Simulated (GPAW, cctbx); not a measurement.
# Bonding in BaAu2 as X-rays see it

Aim: compute the bonding part of the density of BaAu2, find which reflections carry it, and see how it biases an ordinary refinement.

The structure was built from the AlB2 structure type, with a starting volume within about 10 % of a database entry's, and then relaxed; it need not be the stable form. All numbers below are calculated.

### 1. Relax the structure

The density hangs on the geometry, so cell and atoms are relaxed first, with the symmetry held. The cutoff is set higher than for the density because stress converges slowly with plane waves.

Settings: GPAW 26.7.0, PBE, 570 eV, 5×5×4 k-points (along the axes of the calculation cell), Fermi–Dirac width 0.1 eV, BFGS to 0.03 eV/Å.

```text
cell
1.0
     4.525775121    0.000000000    0.000000000
    -2.262887560    3.919436226    0.000000000
     0.000000000    0.000000000    4.946673181
Ba Au
1 2
Direct
0.000000000 0.000000000 0.000000000
0.333333333 0.666666667 0.500000000
0.666666667 0.333333333 0.500000000
```

```console
$ OMP_NUM_THREADS=1 gpaw python run.py > gpaw.log
```

```text
BFGS:    0       -9.949724        1.801686
BFGS:    1      -10.038757        1.468343
BFGS:    2      -10.266705        0.779535
BFGS:    3      -10.287092        0.786647
...
BFGS:    7      -10.424261        0.408111
BFGS:    8      -10.441993        0.167182
BFGS:    9      -10.445545        0.010113
cell  4.9271 4.9271 4.1833  90.00 90.00 120.00
volume 87.950 A^3, largest force 0.000 eV/A, largest stress 0.06 GPa
```

The cell moved far, while the k-mesh and basis were chosen for the start, so the final shape may be somewhat biased.

After 9 steps the volume has changed by +0.2 % and the energy by -0.496 eV; the largest stress left is 0.06 GPa. It took 5 min on 1 core of Intel(R) Xeon(R) Processor @ 2.80GHz (Skylake/Cascade Lake) (shared host), peak memory 0.25 GiB.

Relaxed structure: P6/mmm (no. 191), a = 4.9271 Å, b = 4.9271 Å, c = 4.1833 Å, α = 90.00°, β = 90.00°, γ = 120.00°.

```csv
atom,mult.,x,y,z
Au1,2,1/3,2/3,1/2
Ba1,1,0,0,0
```

### 2. The all-electron density

X-rays see the whole electron density, so the PAW density is rebuilt with its core regions. Subtracting spherical free atoms from the same code cancels the cores and leaves the deformation density Δρ, the part due to bonding.

Settings: PBE, 450 eV, 6×6×6 k-points, Fermi–Dirac width 0.1 eV; primitive cell of 3 atoms.

```console
$ OMP_NUM_THREADS=1 gpaw python run.py > gpaw.log
```

```text
|iter:   1|       0s |  -11.279743 | +0.12 |       |
|iter:   2|       3s |  -11.082956 | -1.62 | -1.10 |
|iter:   3|       5s |  -10.445521 | -1.07 | -1.15 |
...
|iter:   7|      18s |  -10.406260c| -5.74 | -3.56 |
|iter:   8|      21s |  -10.406258c| -6.75 | -4.09c|
|iter:   9|      22s |  -10.406258c| -7.82c| -4.94c|
```

```text
grid (42, 50, 50)  electrons 214.000  moved by bonding 0.640 e
deformation density beyond 0.5 A of the nuclei: max 0.037, min -0.145 e/A^3
atom        x       y       z   Voronoi charge  moment
Au1    0.5000  0.3333  0.6667     -0.035       0.00
Au2    0.5000  0.6667  0.3333     -0.035       0.00
Ba3    0.0000  0.0000  0.0000      0.070       0.00
mean inner potential of superposed free atoms 20.841 V
total magnetic moment 0.000 muB
```

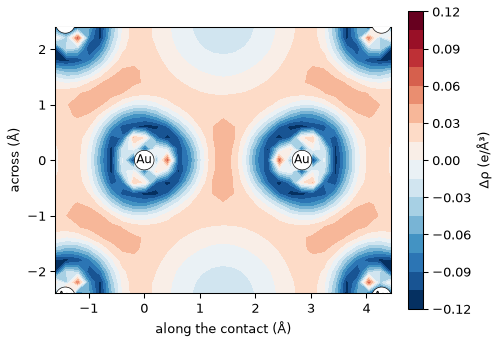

Deformation density in a plane through the shortest contact of the Au atom at the origin; red gains electrons, blue loses them.

Au gains most (-0.04 e) and Ba loses most (+0.07 e), as electronegativity suggests. Along the shortest contact from the Au atom at the map's origin, Au–Au at 2.84 Å, Δρ is +0.04 e/Å³ at the midpoint: little piles up between the atoms, as is usual in a metallic crystal, which this run finds. Point values carry grid noise of about 0.01 e/Å³. The run needed 9 iterations, 32 s.

### 3. Structure factors

The Fourier components of Δρ, added to those of the free atoms, give the static X-ray structure factors; the Mott–Bethe relation turns them into the Fourier components V of the potential that fast electrons feel.

```text
static structure factors of the conventional cell: F in electrons, V (Mott-Bethe) in volts
   h  k  l      d  |F| table  |F| free   |F| DFT   change   |V| free  |V| DFT  change %
   1  0  0  4.2670    23.961    23.840    23.745   -0.095     0.797    0.707    -11.3
   0  0  1  4.1833    97.708    97.525    97.468   -0.056     4.082    4.133      1.3
   1  0  1  2.9872   116.669   116.625   116.545   -0.080     8.545    8.582      0.4
   1  1  0  2.4635   178.432   178.369   178.030   -0.339    11.270   11.377      1.0
   2  0  0  2.1335    22.063    21.990    21.922   -0.068     0.240    0.256      6.8
   1  1  1  2.1228    86.413    86.296    85.990   -0.305     3.688    3.760      1.9
   0  0  2  2.0917   170.298   170.237   169.829   -0.407     9.978   10.071      0.9
   2  0  1  1.9006   102.872   102.850   102.756   -0.094     6.052    6.070      0.3
   1  0  2  1.8781    21.478    21.387    21.291   -0.096     0.296    0.314      6.0
   2  1  0  1.6128    20.624    20.531    20.518   -0.013     0.335    0.336      0.5
   1  1  2  1.5945   154.727   154.612   154.484   -0.128     7.869    7.886      0.2
   2  1  1  1.5048    94.025    93.973    93.927   -0.046     4.842    4.847      0.1
   2  0  2  1.4936    20.117    20.037    20.033   -0.004     0.344    0.345      0.1
   3  0  0  1.4223   147.526   147.413   147.409   -0.004     7.020    7.021      0.0
```

The largest X-ray change is -0.41 e on 002, 0.2 % of |F|. For electrons V goes as (Z − F)/g², so a change of F counts against Z − F, which is small at low angle and wherever the atoms' terms cancel: |V| of 100 moves by -11.3 % (0.80 to 0.71 V) against -0.4 % in |F|. The tabulated Hartree–Fock atoms differ from the free DFT atoms by up to 0.18 e, so the choice of reference atom matters too.

### 4. How cheap can the run be?

Cutoff and k-mesh: one is changed at a time, to find what the result needs.

```csv
run,ΔF 002 (e),ΔF 110 (e),ΔF 111 (e),q(Au) (e),moved (e),time
450 eV 6×6×6,-0.407,-0.339,-0.305,-0.035,0.640,32 s
250 eV 6×6×6,-0.412,-0.345,-0.310,-0.035,0.676,29 s
350 eV 6×6×6,-0.406,-0.338,-0.305,-0.035,0.628,35 s
750 eV 6×6×6,-0.408,-0.338,-0.306,-0.036,0.667,79 s
450 eV 2×2×2,-0.459,-0.340,-0.314,-0.044,0.687,28 s
450 eV 3×3×3,-0.381,-0.355,-0.305,-0.034,0.651,21 s
```

Within 0.01 e of the base on all three: 250 eV 6×6×6, 350 eV 6×6×6 and 750 eV 6×6×6. The largest error, 0.052 e, comes with 450 eV 2×2×2. Times are from shared hosts.

### 5. Refining ordinary atoms against data with bonding

Routine crystallography fits spherical atoms. To see the bias, intensities are simulated from tabulated atoms plus the DFT change ΔF, so that bonding alone can misfit (4038 reflections of the full sphere, merged to the counts below, to 0.45 Å, 1.5 % proportional noise plus counting noise, assumed isotropic U as listed, Δρ smeared by the mean U) and refined with cctbx over different ranges.

```
                    range  data      R1  GooF  U Au1 (true 0.0043)  U Ba1 (true 0.0049)  largest shift (Å)  Δρ max, min (e/Å³)
                 all data   243  0.0034  1.04               0.0043               0.0049             0.0000         0.42, -0.67
 low resolution, d > 0.84    48  0.0031  1.00               0.0042               0.0048             0.0000         0.19, -0.34
     high order, d < 0.75   177  0.0033  1.02               0.0043               0.0049             0.0000         0.31, -0.52
occupancies free, d > 0.7    76  0.0033  1.06               0.0043               0.0049             0.0000         0.39, -0.35
```

With all data GooF is 1.04, so at this noise the bonding hardly shows; the top residual peak, near noise level, lies 0.92 Å from Au and 2.99 Å from Au. No U is off by more than 3 s.u. at low resolution. Symmetry fixes every coordinate, so the shifts are zero by construction. With Au1 held at 1 and the scale free, the other occupancies refine to Ba1 1.000(0.001), within three s.u. of full.

### 6. Answer

Bonding moves 0.64 e in the primitive cell of BaAu2 and changes the structure factors of the conventional cell in the table above by at most 0.41 e (002, 0.2 %), and among reflections above 2 % of the strongest by up to 0.4 % (102). The shortest bond, Au–Au, has Δρ = +0.04 e/Å³ at its midpoint, with no localised bond charge. Within 0.01 e of the base on all three: 250 eV 6×6×6, 350 eV 6×6×6 and 750 eV 6×6×6. The largest error, 0.052 e, comes with 450 eV 2×2×2. With all data GooF is 1.04, so at this noise the bonding hardly shows. Limits: static density, frozen cores, no spin–orbit coupling.

[Outputs are excerpts: Python notices, other lines and further rows are left out; steps that failed or that the build refused (PBEsol, TPSS) are not shown.]

[Logs are printed without paths, hosts, clocks, repeated set-up lines and the standing remarks that a program may print on its own settings, such as how far it seeks lower states.]
